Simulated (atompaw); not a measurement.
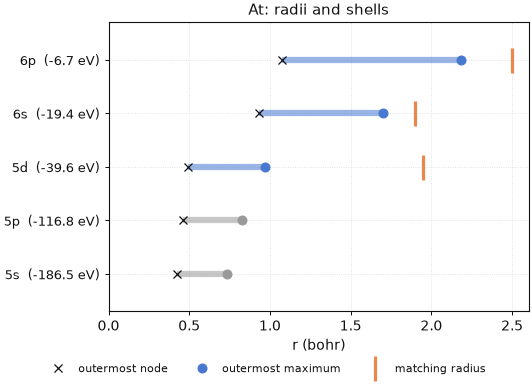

**Figure 1.** Outer shells of the all-electron reference atom: each bar runs from the outermost node (or the nucleus) to the outermost maximum of u(r); the tick is the radius chosen for the pseudo-wave. Shells without a tick have no pseudo-wave of their own. Levels, nodes and maxima are from ld1.x, scalar-relativistic.

- Radii against the shells: 5d: 1.95 bohr, outside the maximum; 6s: 1.90 bohr, outside the maximum; 6p: 2.50 bohr, outside the maximum.

# Run report: At, pseudopotential generation

- system: astatine (At, Z = 85), core [Xe] 4f14, reference valence 5d10 6s2 6p5, valence charge 17.
- method: PAW (atompaw) potential, PBE, scalar-relativistic, made with atompaw 4.2.0.5

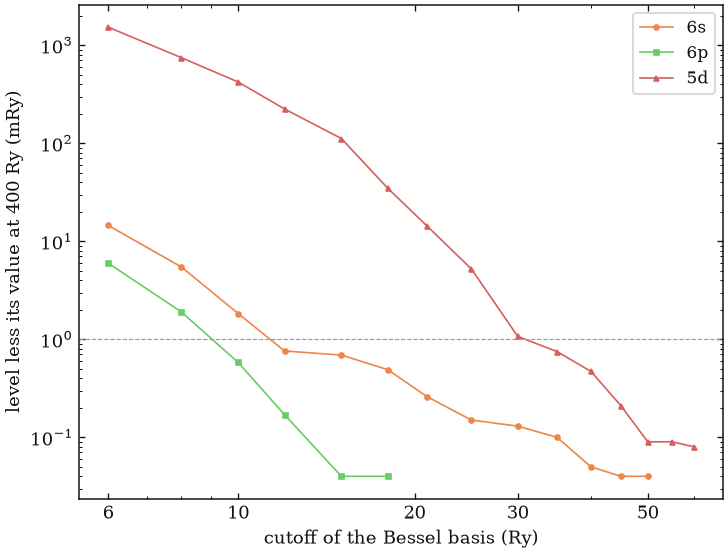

**Figure 2.** The pseudo-atom Hamiltonian at the reference potential is diagonalised in spherical Bessel functions (20 bohr box) up to the cutoff. Curves: distance of each valence level from its value at 400 Ry.

- Hardest occupied shell: 5d: its level needs 35 Ry to come within 1 mRy, against 12 Ry for 6s.
- Cutoffs from which each level stays within 1 mRy: 6s: 12 Ry; 6p: 10 Ry; 5d: 35 Ry.
- Cutoffs for 10 and 1 mRy in the occupation-weighted sum of levels: 35 Ry and 50 Ry, on the ladder of cutoffs that was run.

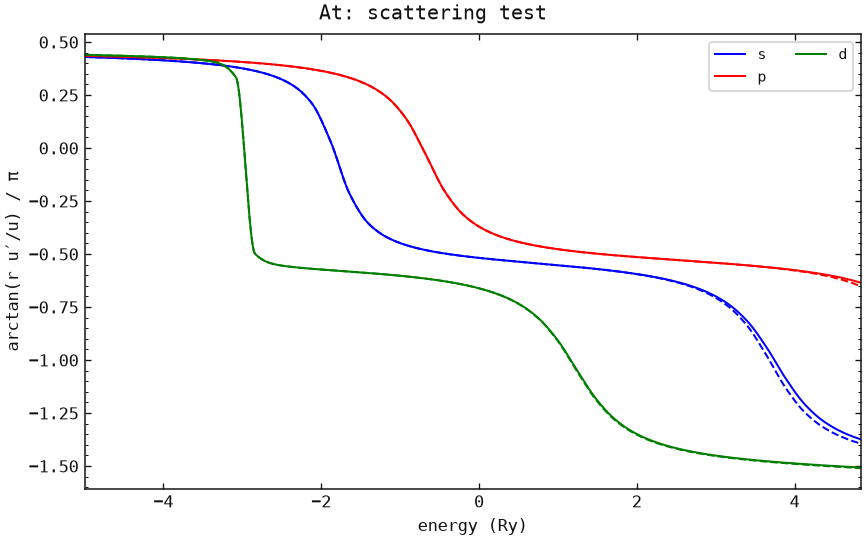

**Figure 3.** Unwrapped phase arctan(r u′/u) in units of π against energy, all-electron (solid) and pseudo (dashed); the pseudo phase is matched to the all-electron one at the reference energy. Here u = r R(r). A near-vertical step is a level narrower than the spacing of the points behind the curves.

- Range over which the phases agree within 0.05 rad: s: up to about 3.3 Ry; p: up to about 4.8 Ry; d: over the whole range drawn.
- Ghost states: the plot shows none: the two phases stay within 0.15 rad of each other in all channels drawn. The separate test gives: no ghost state below the valence levels in the s, p, d, f channels.

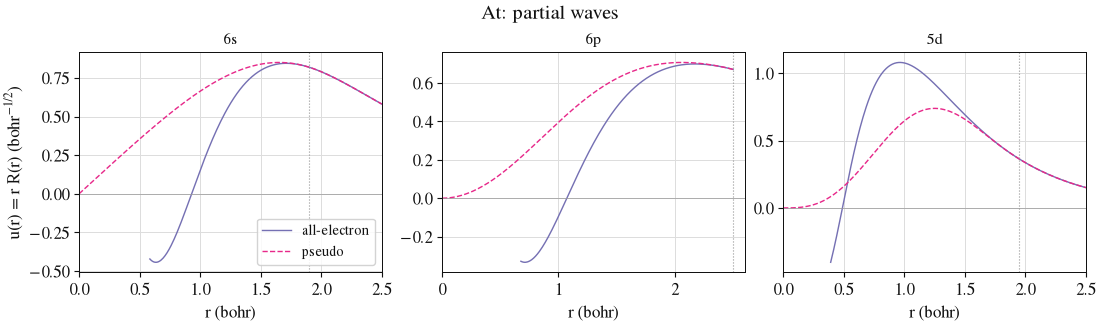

**Figure 4.** All-electron valence functions (solid) with their pseudo partners (dashed). Dotted lines mark the matching radii. The innermost oscillations of some all-electron curves aren't drawn. Pseudo-waves: 6s has no node; 6p has no node; 5d has no node.

Input and output of the run follow.

### Input
```
At 85
GGA-PBE scalarrelativistic loggrid 2001 logderivrange -5 5 251
6 6 5 4 0 0
6 1 5
0 0 0
c
c
c
c
c
v
c
c
c
c
v
c
c
v
c
2
2.50 2.40 1.90 1.60
y
-1.29
n
y
2.3
n
y
-1.65
n
custom rrkj vanderbiltortho besselshape
bessel
1.90
1.90
2.50
2.50
1.95
1.95
```

The lines that ask for output files, and the closing END, are left off the end of the input.

Run as:
```bash
atompaw < At.input > At.log
```

### Output
```
 Completed calculations for At (AE)

 Exchange-correlation type: GGA, Perdew-Burke-Ernzerhof

 Radial integration grid is logarithmic
 r0 =   8.1181477E-05 h =   6.9004256E-03   n =      2001 rmax =   8.0000000E+01

 Scalar relativistic calculation

 AEatom converged in  32 iterations
   nz     =  85.00
   delta  =       1.452014694337E-15

 All Electron Orbital energies:
  n  l      occupancy      energy
  1  0      2.0000000E+00 -7.0518161E+03
  2  0      2.0000000E+00 -1.2783994E+03
  3  0      2.0000000E+00 -3.1191391E+02
  4  0      2.0000000E+00 -7.3466047E+01
  5  0      2.0000000E+00 -1.3709343E+01
  6  0      2.0000000E+00 -1.4239787E+00
  2  1      6.0000000E+00 -1.0868584E+03
  3  1      6.0000000E+00 -2.5759410E+02
  4  1      6.0000000E+00 -5.5683808E+01
  5  1      6.0000000E+00 -8.5867415E+00
  6  1      5.0000000E+00 -4.9002645E-01
  3  2      1.0000000E+01 -2.0483846E+02
  4  2      1.0000000E+01 -3.5917879E+01
  5  2      1.0000000E+01 -2.9122901E+00
  4  3      1.4000000E+01 -1.4294852E+01

 Total energy
   Total                    :   -45735.85384559419617

 ---
 Completed calculations for At (SC)

 Exchange-correlation type: GGA, Perdew-Burke-Ernzerhof

 Radial integration grid is logarithmic
 r0 =   8.1181477E-05 h =   6.9004256E-03   n =      2001 rmax =   8.0000000E+01

 Scalar relativistic calculation

 SCatom converged in   4 iterations
   nz     =  85.00
   delta  =       9.943844057736E-16

 Valence Electron Orbital energies:
  n  l      occupancy      energy
   6  0      2.0000000E+00 -1.4239787E+00
   6  1      5.0000000E+00 -4.9002645E-01
   5  2      1.0000000E+01 -2.9122901E+00

 Total energy
   Total                    :   -45735.85384558160149
   Valence                  :     -984.38518540997006

 PAW parameters:
       lmax =            2
         rc =    2.5042307607304592
        irc =         1499
   rc_shape =    2.4026629438369627
    rc_vloc =    1.9001907561795153
    rc_core =    1.6101645374438740
   Vloc: truncated form - Vps(r)=A.sin(qr)/r for r<rc
   Projector type: RRKJ pseudization + Vanderbilt ortho.
   Bessel compensation charge shape zeroed at   2.4027E+00

 Number of basis functions     6
 No.   n  nodes  l      Energy         Cp coeff         Occ
  1    6    5    0   -0.1423979E+01  0.6515357E+04  0.2000000E+01
  2  999    6    0   -0.1290000E+01  0.1550147E+04  0.0000000E+00
  3    6    4    1   -0.4900264E+00  0.1286163E+02  0.5000000E+01
  4  999    5    1    0.2300000E+01  0.3292377E+00  0.0000000E+00
  5    5    2    2   -0.2912290E+01 -0.1192794E+01  0.1000000E+02
  6  999    3    2   -0.1650000E+01 -0.6261806E+00  0.0000000E+00

 Eigenvalues of overlap operator (in the basis of projectors):
    1        5.59926418E-02
    2        1.48621288E-01
    3        1.50174459E-01
    4        9.01060646E+00
    5        4.41210654E+01
    6        2.28415041E+04

 Orbital leakage outside PAW augmentation regions
   orb  is_core?  %out_of_sphere
   1 0    T           0.00
   2 0    T           0.00
   3 0    T           0.00
   4 0    T           0.00
   5 0    T           0.00
   6 0    F          18.55
   2 1    T           0.00
   3 1    T           0.00
   4 1    T           0.00
   5 1    T           0.02
   6 1    F          49.25
   3 2    T           0.00
   4 2    T           0.00
   5 2    F           0.68
   4 3    T           0.00

 Summary of PAW energies
   Total valence energy     :   -984.38519773028304
   Smooth energy            :     52.12703119564561
   One center               :  -1036.51222892592864
   Smooth kinetic           :     38.61478511328516
   Vloc energy              :     10.60202738039634
   Smooth exch-corr         :    -15.99426985445367
   One-center xc            :   -806.26348175848545
```

### Key numbers

- outcome: generated
- cutoffs needed: 35 Ry and 50 Ry (the cutoffs, on a coarse ladder, from which the occupation-weighted sum of valence levels, in a spherical-Bessel basis at the reference potential, stays within 10 and 1 mRy of its value at 400 Ry); ghost states and empty shells don't enter this sum
- ghost test: no ghost state below the valence levels in the s, p, d, f channels (spherical-Bessel basis up to 400 Ry, 20 bohr box)
- lowest eigenvalue of the overlap operator S in a Bessel basis (separate test): 0.093 (d channel)
- overlap eigenvalues printed by atompaw (projector basis): 0.056, 0.149, 0.15, 9.01, 44.1, 2.28e+04
- share of each valence orbital outside the PAW sphere: 6s 19 %, 6p 49 %, 5d 1 %
- range over which the phases arctan(r u′/u) at the test radius agree within 0.05 rad (a looser test near the poles than one of phase shifts): s: up to about 3.3 Ry; p: up to about 4.8 Ry; d: over the whole range computed
- valence energy, all-electron and PAW: −984.3852 and −984.3852 Ry
- hardware: 1 CPU thread, shared host
- wall time: 7.7 s
